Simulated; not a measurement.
**Molecular dynamics of C$_{2}$H$_{9}$AlS (part 2 of 4)**

The same run, continued: C$_{2}$H$_{9}$AlS; RKS PBE0-D4/def2-SVP.

Geometry of the input (Å):
```
Al -0.1061  -0.1506  -0.1729
S  1.7719  1.1961  -1.0242
C  -1.3194  1.0019  0.8327
C  0.6579  -1.8611  0.3717
H  0.6059  0.5226  -1.7957
H  -0.4249  -0.1244  -1.8434
H  1.0834  2.3483  -0.9644
H  -0.8646  1.3176  1.7771
H  -1.5911  1.9032  0.2766
H  -2.2490  0.4797  1.0794
H  1.1848  -1.7677  1.3266
H  -0.1195  -2.6209  0.5003
H  1.3706  -2.2447  -0.3638
```

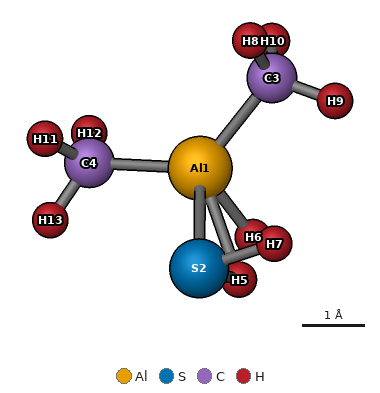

The geometry at step 19 of the log (ball-and-stick view, seen at a tilt; atoms are numbered from 1 in the order of the input).

**Trajectory as extended XYZ, continued**
```
13
Properties=species:S:1:pos:R:3:forces:R:3 step=6 time_fs=1.5 energy=-19636.35033 temperature=640.5
Al   -0.1089   -0.1504   -0.1745    0.3073   0.1038   0.3263
S     1.7787    1.1950   -1.0179   -0.7143   0.8163  -0.2088
C    -1.3259    0.9977    0.8264    1.1184   0.7452   1.2830
C     0.6465   -1.8620    0.3647    0.4023   1.3846   1.3490
H     0.6055    0.5168   -1.8434    0.1237   0.1498   0.4283
H    -0.4523   -0.1080   -1.7900   -0.0378  -0.0196  -0.5572
H     1.0803    2.4052   -0.9577    0.5391  -0.9521  -0.0685
H    -0.8422    1.3978    1.8065   -0.7503  -0.7427  -1.3542
H    -1.5995    1.8926    0.2485   -0.2033  -0.0106  -0.0563
H    -2.2256    0.4289    1.0787   -0.3195   0.0510   0.1743
H     1.2783   -1.7657    1.2837   -0.9381   0.0510   0.1607
H    -0.1453   -2.5839    0.4747   -0.3464  -0.7823   0.2641
H     1.4213   -2.2157   -0.2579    0.8191  -0.7944  -1.7406
13
Properties=species:S:1:pos:R:3:forces:R:3 step=7 time_fs=1.8 energy=-19636.27767 temperature=574.6
Al   -0.1093   -0.1502   -0.1742    0.3584   0.1303   0.3794
S     1.7798    1.1949   -1.0170   -0.7940   0.8560  -0.2447
C    -1.3263    0.9973    0.8261    1.0920   0.8677   1.3740
C     0.6443   -1.8617    0.3637    0.5857   1.5034   1.5460
H     0.6037    0.5171   -1.8492    0.1484   0.1700   0.4968
H    -0.4582   -0.1056   -1.7806   -0.0420  -0.0183  -0.6475
H     1.0805    2.4088   -0.9539    0.5759  -1.0207  -0.0760
H    -0.8408    1.4095    1.8098   -0.8319  -0.8369  -1.4944
H    -1.6039    1.8920    0.2428   -0.1894  -0.1176   0.0079
H    -2.2237    0.4191    1.0787   -0.2436   0.1301   0.1679
H     1.2932   -1.7660    1.2805   -1.1475   0.0496   0.0745
H    -0.1504   -2.5782    0.4716   -0.3507  -0.8574   0.2889
H     1.4299   -2.2110   -0.2445    0.8388  -0.8562  -1.8726
13
Properties=species:S:1:pos:R:3:forces:R:3 step=8 time_fs=2.0 energy=-19636.20311 temperature=498.3
Al   -0.1097   -0.1498   -0.1740    0.4013   0.1502   0.4270
S     1.7810    1.1948   -1.0163   -0.8733   0.8917  -0.2785
C    -1.3268    0.9970    0.8256    1.0789   0.9889   1.4508
C     0.6423   -1.8616    0.3624    0.7891   1.6122   1.7105
H     0.6013    0.5184   -1.8526    0.1753   0.1849   0.5477
H    -0.4653   -0.1042   -1.7717   -0.0416  -0.0116  -0.7261
H     1.0810    2.4123   -0.9513    0.6102  -1.0825  -0.0803
H    -0.8399    1.4207    1.8128   -0.9045  -0.9270  -1.6161
H    -1.6076    1.8923    0.2381   -0.1784  -0.2216   0.0667
H    -2.2213    0.4094    1.0779   -0.1861   0.2024   0.1652
H     1.3069   -1.7646    1.2777   -1.3465   0.0411  -0.0128
H    -0.1541   -2.5738    0.4679   -0.3648  -0.9301   0.3170
H     1.4383   -2.2075   -0.2325    0.8404  -0.8985  -1.9711
13
Properties=species:S:1:pos:R:3:forces:R:3 step=10 time_fs=2.5 energy=-19636.06817 temperature=400.3
Al   -0.1110   -0.1494   -0.1736    0.4830   0.1786   0.4962
S     1.7832    1.1948   -1.0148   -1.0121   0.9421  -0.3337
C    -1.3271    0.9963    0.8251    0.9512   1.1765   1.4779
C     0.6375   -1.8619    0.3606    1.2385   1.7723   1.8579
H     0.5957    0.5197   -1.8570    0.2198   0.2141   0.6242
H    -0.4802   -0.1043   -1.7576   -0.0286   0.0079  -0.8467
H     1.0840    2.4194   -0.9446    0.6626  -1.1891  -0.0915
H    -0.8395    1.4404    1.8128   -0.9884  -1.0701  -1.7178
H    -1.6125    1.8957    0.2306   -0.1642  -0.4632   0.1879
H    -2.2157    0.3855    1.0748   -0.0287   0.3997   0.1456
H     1.3283   -1.7612    1.2724   -1.6667   0.0203  -0.1182
H    -0.1608   -2.5673    0.4598   -0.4087  -1.0693   0.3729
H     1.4540   -2.2027   -0.2123    0.7421  -0.9198  -2.0548
13
Properties=species:S:1:pos:R:3:forces:R:3 step=11 time_fs=2.8 energy=-19636.01401 temperature=366.0
Al   -0.1115   -0.1491   -0.1737    0.5172   0.1906   0.5287
S     1.7841    1.1950   -1.0140   -1.0624   0.9404  -0.3591
C    -1.3272    0.9961    0.8247    0.8679   1.2212   1.4666
C     0.6343   -1.8622    0.3600    1.4855   1.8000   1.8241
H     0.5924    0.5195   -1.8593    0.2363   0.2257   0.6596
H    -0.4868   -0.1061   -1.7514   -0.0201   0.0219  -0.9057
H     1.0863    2.4220   -0.9408    0.6721  -1.2162  -0.0965
H    -0.8397    1.4478    1.8114   -1.0139  -1.1204  -1.7321
H    -1.6146    1.8975    0.2275   -0.1611  -0.5666   0.2387
H    -2.2133    0.3731    1.0724    0.0594   0.5082   0.1324
H     1.3356   -1.7580    1.2684   -1.7736   0.0100  -0.1246
H    -0.1644   -2.5654    0.4583   -0.4204  -1.1196   0.3933
H     1.4611   -2.2017   -0.2051    0.6131  -0.8953  -2.0253
13
Properties=species:S:1:pos:R:3:forces:R:3 step=12 time_fs=3.0 energy=-19635.96843 temperature=375.1
Al   -0.1118   -0.1486   -0.1739    0.5506   0.2015   0.5549
S     1.7848    1.1952   -1.0130   -1.0942   0.9160  -0.3814
C    -1.3271    0.9961    0.8243    0.7689   1.2617   1.4288
C     0.6307   -1.8625    0.3595    1.7973   1.7903   1.7086
H     0.5885    0.5177   -1.8616    0.2435   0.2378   0.6928
H    -0.4931   -0.1079   -1.7461   -0.0077   0.0362  -0.9621
H     1.0892    2.4235   -0.9372    0.6675  -1.2230  -0.1012
H    -0.8388    1.4531    1.8094   -1.0364  -1.1566  -1.7318
H    -1.6167    1.9005    0.2246   -0.1494  -0.6851   0.3024
H    -2.2109    0.3609    1.0698    0.1520   0.6217   0.1189
H     1.3416   -1.7537    1.2637   -1.8559  -0.0007  -0.1124
H    -0.1675   -2.5643    0.4587   -0.4326  -1.1658   0.4109
H     1.4694   -2.2020   -0.2000    0.3964  -0.8339  -1.9284
13
Properties=species:S:1:pos:R:3:forces:R:3 step=14 time_fs=3.5 energy=-19635.89278 temperature=415.1
Al   -0.1121   -0.1472   -0.1744    0.6161   0.2094   0.6061
S     1.7855    1.1953   -1.0106   -1.1316   0.8604  -0.4315
C    -1.3265    0.9959    0.8234    0.5195   1.3345   1.2769
C     0.6229   -1.8639    0.3590    2.4773   1.6123   1.2828
H     0.5813    0.5139   -1.8687    0.2504   0.2618   0.7714
H    -0.5053   -0.1103   -1.7354    0.0139   0.0613  -1.0832
H     1.0982    2.4278   -0.9318    0.6444  -1.2305  -0.1074
H    -0.8420    1.4600    1.8029   -1.0193  -1.1854  -1.6450
H    -1.6205    1.9094    0.2210   -0.1167  -0.9464   0.4287
H    -2.2065    0.3380    1.0640    0.3191   0.8364   0.0860
H     1.3478   -1.7495    1.2518   -1.9342   0.0073   0.0102
H    -0.1739   -2.5665    0.4614   -0.3960  -1.1923   0.4182
H     1.4926   -2.2068   -0.1906   -0.2428  -0.6289  -1.6131
13
Properties=species:S:1:pos:R:3:forces:R:3 step=15 time_fs=3.8 energy=-19635.85678 temperature=402.2
Al   -0.1122   -0.1464   -0.1748    0.6395   0.2052   0.6351
S     1.7857    1.1952   -1.0097   -1.1514   0.8490  -0.4601
C    -1.3265    0.9959    0.8232    0.4107   1.3853   1.1509
C     0.6190   -1.8648    0.3593    2.7636   1.4604   1.0423
H     0.5791    0.5133   -1.8727    0.2597   0.2725   0.8115
H    -0.5112   -0.1111   -1.7299    0.0177   0.0699  -1.1443
H     1.1022    2.4303   -0.9310    0.6399  -1.2446  -0.1078
H    -0.8458    1.4614    1.7985   -0.9828  -1.1749  -1.5603
H    -1.6213    1.9154    0.2192   -0.1012  -1.0967   0.5004
H    -2.2032    0.3272    1.0616    0.3637   0.9234   0.0695
H     1.3495   -1.7486    1.2458   -1.9477   0.0147   0.0931
H    -0.1786   -2.5694    0.4634   -0.3182  -1.1485   0.4096
H     1.5050   -2.2100   -0.1871   -0.5935  -0.5158  -1.4398
13
Properties=species:S:1:pos:R:3:forces:R:3 step=17 time_fs=4.2 energy=-19635.78692 temperature=324.1
Al   -0.1119   -0.1451   -0.1752    0.6592   0.1966   0.6854
S     1.7857    1.1951   -1.0083   -1.1833   0.7928  -0.5373
C    -1.3274    0.9956    0.8222    0.3754   1.4494   0.9301
C     0.6118   -1.8668    0.3606    3.1278   1.0814   0.6447
H     0.5757    0.5147   -1.8819    0.2950   0.2870   0.8980
H    -0.5256   -0.1155   -1.7179    0.0266   0.0900  -1.2580
H     1.1105    2.4338   -0.9340    0.6134  -1.2357  -0.0975
H    -0.8510    1.4621    1.7893   -0.9295  -1.1468  -1.3937
H    -1.6197    1.9226    0.2159   -0.1084  -1.2730   0.5738
H    -2.1939    0.3094    1.0531    0.3355   1.0063   0.0805
H     1.3511   -1.7492    1.2351   -1.9486   0.0289   0.2490
H    -0.1905   -2.5778    0.4682   -0.0531  -0.9511   0.3662
H     1.5275   -2.2155   -0.1834   -1.2100  -0.3258  -1.1412
13
Properties=species:S:1:pos:R:3:forces:R:3 step=18 time_fs=4.5 energy=-19635.75455 temperature=302.8
Al   -0.1115   -0.1444   -0.1748    0.6666   0.1845   0.6998
S     1.7858    1.1949   -1.0079   -1.1795   0.7312  -0.5753
C    -1.3279    0.9959    0.8211    0.4002   1.4348   0.8676
C     0.6087   -1.8679    0.3611    3.2750   0.9260   0.5135
H     0.5753    0.5139   -1.8860    0.3107   0.2976   0.9363
H    -0.5326   -0.1188   -1.7121    0.0327   0.0983  -1.3044
H     1.1150    2.4334   -0.9369    0.5834  -1.1982  -0.0904
H    -0.8523    1.4612    1.7857   -0.9172  -1.1281  -1.3353
H    -1.6179    1.9235    0.2132   -0.1260  -1.2980   0.5852
H    -2.1890    0.3019    1.0478    0.3065   1.0309   0.0906
H     1.3513   -1.7508    1.2319   -1.9524   0.0361   0.2953
H    -0.1950   -2.5822    0.4710    0.0549  -0.8653   0.3426
H     1.5373   -2.2184   -0.1817   -1.4549  -0.2497  -1.0254
13
Properties=species:S:1:pos:R:3:forces:R:3 step=19 time_fs=4.8 energy=-19635.72526 temperature=300.3
Al   -0.1112   -0.1437   -0.1743    0.6674   0.1670   0.7171
S     1.7859    1.1946   -1.0076   -1.1507   0.6370  -0.6053
C    -1.3284    0.9965    0.8198    0.4161   1.3979   0.8190
C     0.6056   -1.8689    0.3614    3.4539   0.7884   0.4054
H     0.5761    0.5121   -1.8874    0.3245   0.3145   0.9557
H    -0.5390   -0.1231   -1.7063    0.0372   0.1048  -1.3449
H     1.1201    2.4310   -0.9393    0.5348  -1.1280  -0.0839
H    -0.8532    1.4604    1.7820   -0.9078  -1.1075  -1.2808
H    -1.6171    1.9234    0.2103   -0.1429  -1.3057   0.5897
H    -2.1846    0.2947    1.0431    0.2905   1.0597   0.0979
H     1.3513   -1.7525    1.2298   -1.9618   0.0422   0.3174
H    -0.1983   -2.5867    0.4744    0.1343  -0.7996   0.3191
H     1.5471   -2.2219   -0.1808   -1.6955  -0.1706  -0.9063
13
Properties=species:S:1:pos:R:3:forces:R:3 step=21 time_fs=5.2 energy=-19635.69462 temperature=308.8
Al   -0.1102   -0.1421   -0.1733    0.6820   0.1057   0.7652
S     1.7857    1.1938   -1.0069   -1.0311   0.3880  -0.6451
C    -1.3287    0.9973    0.8163    0.3880   1.3673   0.6311
C     0.6004   -1.8716    0.3626    3.7018   0.6122   0.2604
H     0.5781    0.5057   -1.8862    0.3369   0.3456   0.9647
H    -0.5464   -0.1331   -1.6949    0.0333   0.1153  -1.4429
H     1.1318    2.4231   -0.9445    0.3996  -0.9176  -0.0699
H    -0.8554    1.4573    1.7709   -0.8622  -1.0327  -1.1092
H    -1.6197    1.9232    0.2034   -0.1345  -1.3457   0.6175
H    -2.1766    0.2844    1.0310    0.2424   1.0724   0.1317
H     1.3462   -1.7526    1.2294   -1.9401   0.0492   0.3468
H    -0.2014   -2.5953    0.4850    0.2266  -0.7070   0.2724
H     1.5623   -2.2296   -0.1779   -2.0426  -0.0527  -0.7226
13
Properties=species:S:1:pos:R:3:forces:R:3 step=22 time_fs=5.5 energy=-19635.69326 temperature=304.9
Al   -0.1097   -0.1413   -0.1728    0.6822   0.0677   0.7850
S     1.7856    1.1935   -1.0066   -0.9549   0.2429  -0.6573
C    -1.3288    0.9978    0.8146    0.3728   1.3263   0.4972
C     0.5980   -1.8731    0.3636    3.7462   0.5375   0.2151
H     0.5794    0.5020   -1.8834    0.3376   0.3628   0.9527
H    -0.5504   -0.1367   -1.6901    0.0363   0.1182  -1.4754
H     1.1369    2.4179   -0.9472    0.3223  -0.7893  -0.0626
H    -0.8576    1.4545    1.7640   -0.8159  -0.9704  -0.9782
H    -1.6206    1.9220    0.1998   -0.1342  -1.3443   0.6213
H    -2.1722    0.2803    1.0245    0.2009   1.0591   0.1524
H     1.3416   -1.7508    1.2307   -1.9192   0.0463   0.3568
H    -0.2037   -2.5998    0.4909    0.2919  -0.6410   0.2449
H     1.5681   -2.2325   -0.1759   -2.1660  -0.0159  -0.6519
13
Properties=species:S:1:pos:R:3:forces:R:3 step=23 time_fs=5.8 energy=-19635.69844 temperature=380.7
Al   -0.1093   -0.1404   -0.1722    0.6688   0.0286   0.8049
S     1.7854    1.1930   -1.0064   -0.8777   0.1076  -0.6655
C    -1.3290    0.9987    0.8134    0.3186   1.2585   0.2876
C     0.5956   -1.8748    0.3646    3.7515   0.4466   0.1746
H     0.5817    0.4983   -1.8793    0.3394   0.3861   0.9299
H    -0.5554   -0.1406   -1.6855    0.0409   0.1196  -1.4966
H     1.1431    2.4139   -0.9500    0.2475  -0.6729  -0.0575
H    -0.8620    1.4514    1.7553   -0.7336  -0.8746  -0.7797
H    -1.6213    1.9208    0.1948   -0.1309  -1.3535   0.6360
H    -2.1683    0.2770    1.0186    0.1646   1.0479   0.1669
H     1.3357   -1.7485    1.2329   -1.8919   0.0365   0.3597
H    -0.2075   -2.6045    0.4962    0.3812  -0.5513   0.2144
H     1.5728   -2.2357   -0.1751   -2.2785   0.0208  -0.5747
13
Properties=species:S:1:pos:R:3:forces:R:3 step=25 time_fs=6.2 energy=-19635.72423 temperature=440.7
Al   -0.1084   -0.1388   -0.1707    0.6144  -0.0551   0.8106
S     1.7848    1.1917   -1.0061   -0.6846  -0.2024  -0.6719
C    -1.3288    1.0007    0.8116    0.0871   1.0205  -0.3000
C     0.5906   -1.8786    0.3672    3.7280   0.2725   0.1049
H     0.5875    0.4912   -1.8689    0.3374   0.4387   0.8631
H    -0.5661   -0.1499   -1.6794    0.0645   0.1233  -1.4844
H     1.1608    2.4071   -0.9551    0.0703  -0.4063  -0.0496
H    -0.8777    1.4432    1.7349   -0.4587  -0.5940  -0.1839
H    -1.6242    1.9180    0.1877   -0.1192  -1.3487   0.6358
H    -2.1620    0.2720    1.0058    0.1027   1.0136   0.1909
H     1.3210   -1.7438    1.2401   -1.8252   0.0047   0.3384
H    -0.2146   -2.6159    0.5060    0.5559  -0.3600   0.1492
H     1.5793   -2.2416   -0.1769   -2.4729   0.0933  -0.4030
13
Properties=species:S:1:pos:R:3:forces:R:3 step=26 time_fs=6.5 energy=-19635.74253 temperature=413.9
Al   -0.1080   -0.1379   -0.1698    0.5811  -0.1034   0.7885
S     1.7846    1.1910   -1.0061   -0.5866  -0.3557  -0.6667
C    -1.3289    1.0015    0.8105   -0.0547   0.8382  -0.6056
C     0.5884   -1.8806    0.3688    3.7156   0.2463   0.0716
H     0.5891    0.4893   -1.8625    0.3325   0.4535   0.8170
H    -0.5708   -0.1550   -1.6789    0.0859   0.1303  -1.4441
H     1.1703    2.4041   -0.9570   -0.0175  -0.2676  -0.0452
H    -0.8872    1.4399    1.7240   -0.2924  -0.4357   0.1716
H    -1.6264    1.9146    0.1867   -0.1259  -1.2899   0.5867
H    -2.1605    0.2712    0.9993    0.0806   0.9876   0.2038
H     1.3138   -1.7404    1.2437   -1.7872  -0.0149   0.3295
H    -0.2166   -2.6207    0.5112    0.6049  -0.3002   0.1227
H     1.5809   -2.2427   -0.1784   -2.5364   0.1116  -0.3298
13
Properties=species:S:1:pos:R:3:forces:R:3 step=28 time_fs=7.0 energy=-19635.76995 temperature=373.2
Al   -0.1076   -0.1364   -0.1676    0.5105  -0.2148   0.6834
S     1.7846    1.1890   -1.0059   -0.4037  -0.6966  -0.6613
C    -1.3290    1.0031    0.8080   -0.3433   0.3371  -1.1077
C     0.5852   -1.8853    0.3721    3.7317   0.2571   0.0556
H     0.5907    0.4865   -1.8519    0.3223   0.4710   0.7341
H    -0.5840   -0.1648   -1.6828    0.1588   0.1522  -1.2937
H     1.1853    2.3941   -0.9586   -0.1974   0.0503  -0.0352
H    -0.9061    1.4360    1.7044    0.0343  -0.1245   0.8711
H    -1.6289    1.9031    0.1870   -0.1803  -1.0485   0.4023
H    -2.1616    0.2726    0.9897    0.0916   0.9588   0.2110
H     1.3049   -1.7326    1.2513   -1.7629  -0.0660   0.2509
H    -0.2194   -2.6285    0.5227    0.6648  -0.2197   0.0875
H     1.5813   -2.2473   -0.1825   -2.6263   0.1435  -0.1981
13
Properties=species:S:1:pos:R:3:forces:R:3 step=29 time_fs=7.2 energy=-19635.78728 temperature=431.9
Al   -0.1076   -0.1358   -0.1663    0.4789  -0.2832   0.6056
S     1.7846    1.1879   -1.0054   -0.3134  -0.8787  -0.6580
C    -1.3291    1.0033    0.8064   -0.4702   0.0733  -1.3100
C     0.5844   -1.8881    0.3734    3.6636   0.2451   0.0633
H     0.5908    0.4854   -1.8466    0.3147   0.4725   0.6918
H    -0.5912   -0.1692   -1.6869    0.2065   0.1660  -1.1925
H     1.1905    2.3876   -0.9590   -0.2892   0.2265  -0.0288
H    -0.9154    1.4334    1.6959    0.1919   0.0294   1.2046
H    -1.6299    1.8963    0.1880   -0.2179  -0.8949   0.2860
H    -2.1628    0.2745    0.9863    0.0917   0.9318   0.2087
H     1.3007   -1.7305    1.2547   -1.7388  -0.0830   0.2193
H    -0.2208   -2.6331    0.5294    0.7127  -0.1562   0.0621
H     1.5787   -2.2509   -0.1849   -2.6302   0.1515  -0.1522
13
Properties=species:S:1:pos:R:3:forces:R:3 step=30 time_fs=7.5 energy=-19635.80293 temperature=485.9
Al   -0.1074   -0.1351   -0.1649    0.4440  -0.3610   0.5312
S     1.7847    1.1866   -1.0048   -0.2237  -1.0593  -0.6527
C    -1.3292    1.0031    0.8045   -0.6063  -0.1622  -1.5028
C     0.5834   -1.8912    0.3745    3.5379   0.2024   0.0923
H     0.5910    0.4843   -1.8407    0.3072   0.4734   0.6446
H    -0.5989   -0.1738   -1.6910    0.2553   0.1805  -1.0908
H     1.1951    2.3808   -0.9586   -0.3799   0.4032  -0.0226
H    -0.9245    1.4313    1.6883    0.3312   0.1748   1.5113
H    -1.6319    1.8896    0.1877   -0.2426  -0.7602   0.1884
H    -2.1655    0.2769    0.9824    0.1063   0.9083   0.2067
H     1.2952   -1.7307    1.2584   -1.7012  -0.0873   0.1988
H    -0.2224   -2.6395    0.5375    0.7831  -0.0627   0.0209
H     1.5750   -2.2546   -0.1862   -2.6112   0.1502  -0.1253
13
Properties=species:S:1:pos:R:3:forces:R:3 step=32 time_fs=8.0 energy=-19635.81718 temperature=507.3
Al   -0.1068   -0.1341   -0.1618    0.3613  -0.5236   0.3630
S     1.7851    1.1840   -1.0037   -0.0354  -1.4240  -0.6393
C    -1.3296    1.0015    0.8004   -0.7776  -0.4376  -1.9267
C     0.5807   -1.8965    0.3770    3.3112   0.0531   0.1268
H     0.5946    0.4815   -1.8299    0.2896   0.4830   0.5548
H    -0.6133   -0.1840   -1.6996    0.3520   0.2074  -0.8859
H     1.2032    2.3673   -0.9553   -0.5637   0.7580  -0.0122
H    -0.9390    1.4261    1.6740    0.5652   0.4516   2.0729
H    -1.6355    1.8764    0.1831   -0.2524  -0.5479   0.0512
H    -2.1707    0.2873    0.9707    0.0344   0.7537   0.2440
H     1.2837   -1.7332    1.2651   -1.6082  -0.0875   0.1718
H    -0.2229   -2.6564    0.5539    0.9252   0.1513  -0.0762
H     1.5685   -2.2602   -0.1913   -2.6017   0.1626  -0.0441
```

Timing: a run of the calculation behind this (13 atoms in its input) needed 1.8 min on 4 threads of Arm Neoverse V2. The command was `dft run in.yaml --threads 4 --pin off --events-out ev --progress --plain --max-ram 9574MiB`. The host was shared, so the time is rough. The program was a development build.
